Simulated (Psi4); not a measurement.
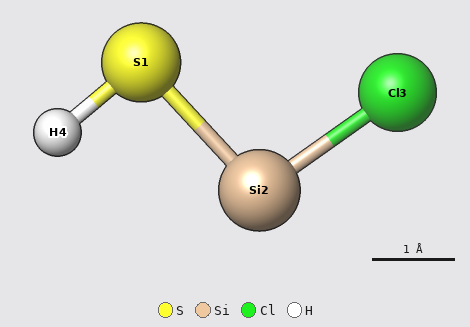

*The structure (ball-and-stick view, seen at a tilt; atoms are numbered from 1 in the order of the input).*

Bond lengths as drawn: Cl–Si 2.09 Å, H–S 1.35 Å and S–Si 2.13 Å.

## Run report: SiHSCl, single-point calculation

The run: single-point calculation of SiHSCl, SMILES S[Si]Cl. Method and program: B3LYP/def2-TZVPP, RKS, dispersion D4 (Psi4 1.11).

The geometry was optimised with PBE0/def2-TZVP.

### Input (job.py)
```python
import psi4

psi4.set_memory(3300000000)
psi4.set_num_threads(2)
psi4.core.set_output_file('run.log', False)

m = psi4.geometry("""
S     -0.076890     0.925620    -0.560900
Si    -0.207400    -0.931570     0.484000
Cl     1.795650    -1.059320     1.052300
H     -1.385010     0.914560    -0.877040
symmetry c1
""")

psi4.set_options({
    'scf_type': 'df',
    'dft_radial_points': 99,
    'dft_spherical_points': 590,
})

energy_value = psi4.energy('b3lyp-d4/def2-TZVPP')
print(f'total energy {energy_value:.8f} hartree = {energy_value * 27.211386:.5f} eV')
```

Hardware: 2 threads of Intel Xeon @ 2.50GHz (Skylake/Cascade Lake), 96 GiB of memory available, shared host.

Run as:
```bash
python job.py
```

### What the program printed
```
=> Loading Basis Set <=

    Name: DEF2-TZVPP
    Role: ORBITAL
    Keyword: BASIS

   => B3LYP-D4(BJ,EEQ)ATM: Empirical Dispersion <=

        a1 =       0.408680
        a2 =       4.538071
       alp =      16.000000
        s6 =       1.000000
        s8 =       2.029294
        s9 =       1.000000
        ga =       3.000000
        gc =       2.000000
        wf =       6.000000

         ---------------------------------------------------------
                                   SCF
                              RKS Reference
                        2 Threads,   3147 MiB Core
         ---------------------------------------------------------

  ==> Geometry <==

    Molecular point group: c1
    Full point group: C1

    Geometry (in Angstrom), charge = 0, multiplicity = 1:

       Center              X                  Y                   Z               Mass
    ------------   -----------------  -----------------  -----------------  -----------------
         S           -0.630810785235     1.265361840224    -0.889503560965    31.972071174400
         SI          -0.761320785235    -0.591828159776     0.155396439035    27.976926534650
         CL           1.241729214765    -0.719578159776     0.723696439035    34.968852682000
         H           -1.938930785235     1.254301840224    -1.205643560965     1.007825032230

  Running in c1 symmetry.

  Rotational constants: A =      0.43696  B =      0.09660  C =      0.07911 [cm^-1]
  Rotational constants: A =  13099.68548  B =   2896.14334  C =   2371.77875 [MHz]
  Nuclear repulsion =  172.603563682784142

  Charge       = 0
  Multiplicity = 1
  Electrons    = 48
  Nalpha       = 24
  Nbeta        = 24

  ==> Algorithm <==

  SCF Algorithm Type is DF.
  DIIS enabled.
  MOM disabled.
  Fractional occupation disabled.
  Guess Type is SAD.
  Energy threshold   = 1.00e-06
  Density threshold  = 1.00e-06
  Integral threshold = 1.00e-12

  ==> Primary Basis <==

  Basis Set: DEF2-TZVPP
    Blend: DEF2-TZVPP
    Number of shells: 48
    Number of basis functions: 140
    Number of Cartesian functions: 159
    Spherical Harmonics?: true
    Max angular momentum: 3

  ==> DFT Potential <==

   => LibXC <=

    Version 7.1.2

   => Composite Functional: B3LYP-D4BJEEQATM <=

    B3LYP-d4bjeeqatm Hyb-GGA Exchange-Correlation Functional

    Deriv               =              1
    GGA                 =           TRUE
    Meta                =          FALSE

    Exchange Hybrid     =           TRUE
    MP2 Hybrid          =          FALSE

   => Exchange Functionals <=

    0.0800   Slater exchange
    0.7200         Becke 88

   => Exact (HF) Exchange <=

    0.2000               HF

   => Correlation Functionals <=

    0.1900   Vosko, Wilk & Nusair (VWN5_RPA)
    0.8100   Lee, Yang & Parr

   => LibXC Density Thresholds  <==

    XC_HYB_GGA_XC_B3LYP:  1.00E-15

   => Molecular Quadrature <=

    Radial Scheme          =       TREUTLER
    Pruning Scheme         =           NONE
    Nuclear Scheme         =       TREUTLER

    Blocking Scheme        =         OCTREE
    BS radius alpha        =              1
    Pruning alpha          =              1
    Radial Points          =             99
    Spherical Points       =            590
    Total Points           =         220892
    Total Blocks           =           1682
    Max Points             =            256
    Max Functions          =            132
    Weights Tolerance      =       1.00E-15

   => Loading Basis Set <=

    Name: (DEF2-TZVPP AUX)
    Role: JKFIT
    Keyword: DF_BASIS_SCF

  ==> Integral Setup <==

  DFHelper Memory: AOs need 0.061 GiB; user supplied 1.698 GiB.
  SCF_SUBTYPE=INCORE selected. In-core MEM_DF algorithm will be used.
  Using in-core AOs.

  ==> MemDFJK: Density-Fitted J/K Matrices <==

    J tasked:                   Yes
    K tasked:                   Yes
    wK tasked:                   No
    Memory [MiB]:              1739
    Algorithm:                 Core
    Schwarz Cutoff:           1E-12
    Mask sparsity (%):       5.1735
    Fitting Condition:        1E-10

   => Auxiliary Basis Set <=

  Basis Set: (DEF2-TZVPP AUX)
    Blend: DEF2-UNIVERSAL-JKFIT
    Number of shells: 120
    Number of basis functions: 402
    Number of Cartesian functions: 485
    Spherical Harmonics?: true
    Max angular momentum: 4

  Cached 100.0% of DFT collocation blocks in 0.607 [GiB].

  Minimum eigenvalue in the overlap matrix is 3.0020594911E-03.
  Reciprocal condition number of the overlap matrix is 6.3348615792E-04.
    Using symmetric orthogonalization.

  ==> Pre-Iterations <==

  SCF Guess: Superposition of Atomic Densities via on-the-fly atomic UHF (no occupation information).

   -------------------------
    Irrep   Nso     Nmo
   -------------------------
     A        140     140
   -------------------------
    Total     140     140
   -------------------------

  ==> Iterations <==

                           Total Energy        Delta E     RMS |[F,P]|

   @DF-RKS iter SAD: -1148.33975926789890   -1.14834e+03   0.00000e+00
   @DF-RKS iter   1: -1148.53955458885616   -1.99795e-01   4.10548e-03 ADIIS/DIIS
   @DF-RKS iter   2: -1148.53488144770517    4.67314e-03   3.50459e-03 ADIIS/DIIS
   @DF-RKS iter   3: -1148.62456210057985   -8.96807e-02   8.05433e-04 ADIIS/DIIS
   @DF-RKS iter   4: -1148.63211368006273   -7.55158e-03   1.49861e-04 ADIIS/DIIS
   @DF-RKS iter   5: -1148.63230822119249   -1.94541e-04   5.26362e-05 DIIS
   @DF-RKS iter   6: -1148.63233365426322   -2.54331e-05   1.55559e-05 DIIS
   @DF-RKS iter   7: -1148.63233600585932   -2.35160e-06   2.29678e-06 DIIS
   @DF-RKS iter   8: -1148.63233605738242   -5.15231e-08   1.07439e-06 DIIS
   @DF-RKS iter   9: -1148.63233606917743   -1.17950e-08   2.72565e-07 DIIS
  Energy and wave function converged.

  ==> Post-Iterations <==

   Electrons on quadrature grid:
      Ntotal   =   48.0000000760 ; deviation = 7.598e-08

    Orbital Energies [Eh]
    ---------------------

    Doubly Occupied:

       1A   -101.521572     2A    -88.873187     3A    -66.174125
       4A     -9.455352     5A     -7.951893     6A     -7.213461
       7A     -7.210506     8A     -7.209013     9A     -5.913861
      10A     -5.909962    11A     -5.908769    12A     -5.327856
      13A     -3.687811    14A     -3.685212    15A     -3.682136
      16A     -0.832906    17A     -0.750839    18A     -0.501804
      19A     -0.422273    20A     -0.375648    21A     -0.354337
      22A     -0.339948    23A     -0.295308    24A     -0.258692

    Virtual:

      25A     -0.096675    26A     -0.010420    27A      0.000639
      28A      0.017476    29A      0.124696    30A      0.150036
      31A      0.154830    32A      0.164807    33A      0.169388
      34A      0.182748    35A      0.205095    36A      0.212366
      37A      0.232887    38A      0.242390    39A      0.285781
      40A      0.308398    41A      0.343896    42A      0.348226
      43A      0.367765    44A      0.394938    45A      0.422085
      46A      0.430935    47A      0.452477    48A      0.475682
      49A      0.518020    50A      0.527510    51A      0.566141
      52A      0.582084    53A      0.600902    54A      0.668028
      55A      0.776522    56A      0.804198    57A      0.812087
      58A      0.898339    59A      0.912618    60A      0.936606
      61A      0.944741    62A      0.998484    63A      1.006008
      64A      1.056033    65A      1.083324    66A      1.117788
      67A      1.137006    68A      1.198325    69A      1.219929
      70A      1.230569    71A      1.248706    72A      1.248726
      73A      1.390344    74A      1.432311    75A      1.499438
      76A      1.504006    77A      1.523262    78A      1.546593
      79A      1.665759    80A      1.692923    81A      1.721958
      82A      1.731212    83A      1.765793    84A      1.781588
      85A      1.825784    86A      1.830450    87A      1.868560
      88A      1.884706    89A      1.889245    90A      1.945591
      91A      2.033200    92A      2.058655    93A      2.083621
      94A      2.092346    95A      2.156317    96A      2.199900
      97A      2.204814    98A      2.226644    99A      2.287286
     100A      2.342394   101A      2.394669   102A      2.405185
     103A      2.492249   104A      2.591525   105A      2.770983
     106A      3.270736   107A      3.285843   108A      3.585616
     109A      3.687717   110A      3.951549   111A      3.953829
     112A      3.986987   113A      4.307691   114A      4.313245
     115A      4.347401   116A      4.423640   117A      4.547126
     118A      4.827990   119A      5.964704   120A      6.127497
     121A      6.219059   122A      6.729216   123A      6.734543
     124A      6.739428   125A      6.813802   126A      7.200831
     127A      8.029559   128A      8.039050   129A      8.120592
     130A      8.138973   131A      8.149741   132A      8.810400
     133A      8.986981   134A      9.218200   135A     10.219436
     136A     10.682546   137A     10.710253   138A     11.194138
     139A     19.721247   140A     24.803343

    Final Occupation by Irrep:
              A
    DOCC [    24 ]
    NA   [    24 ]
    NB   [    24 ]

  @DF-RKS Final Energy: -1148.63233606917743

   => Energetics <=

    Nuclear Repulsion Energy =            172.6035636827841415
    One-Electron Energy =               -1931.6166770632219141
    Two-Electron Energy =                 671.0224401335995026
    DFT Exchange-Correlation Energy =     -60.6341332879103305
    Empirical Dispersion Energy =          -0.0075295344290729
    VV10 Nonlocal Energy =                  0.0000000000000000
    Total Energy =                      -1148.6323360691776543

Computation Completed

Properties will be evaluated at   0.000000,   0.000000,   0.000000 [a0]

Properties computed using the SCF density matrix

 Multipole Moments:

 ------------------------------------------------------------------------------------
     Multipole            Electronic (a.u.)      Nuclear  (a.u.)        Total (a.u.)
 ------------------------------------------------------------------------------------

 L = 1.  Multiply by 2.5417464519 to convert [e a0] to [Debye]
 Dipole X            :          2.3422443           -2.9876526           -0.6454083
 Dipole Y            :         -1.8160846            1.8550843            0.0389997
 Dipole Z            :          1.6310113           -1.8128349           -0.1818236
 Magnitude           :                                                    0.6716641

 ------------------------------------------------------------------------------------

	total time  =          8 seconds =       0.13 minutes
```

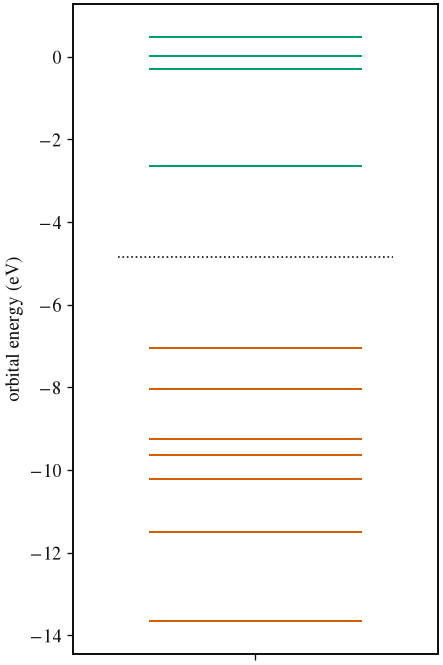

*Orbital energies near the frontier; the dotted line parts filled from empty levels, and levels within 0.02 eV of each other stand side by side.*

Highest filled −7.04 eV, lowest empty −2.63 eV, 4.41 eV apart.

### Summary

| quantity | value |
| --- | --- |
| outcome | converged |
| total energy | −1148.632336 hartree |
| dispersion energy | −0.007530 hartree |
| basis functions | 140 |
| HOMO | −7.04 eV |
| LUMO | −2.63 eV |
| dipole moment | 1.71 D |
| wall time | 10 s (CPU time 25 s) |
| peak memory | 0.92 GiB |
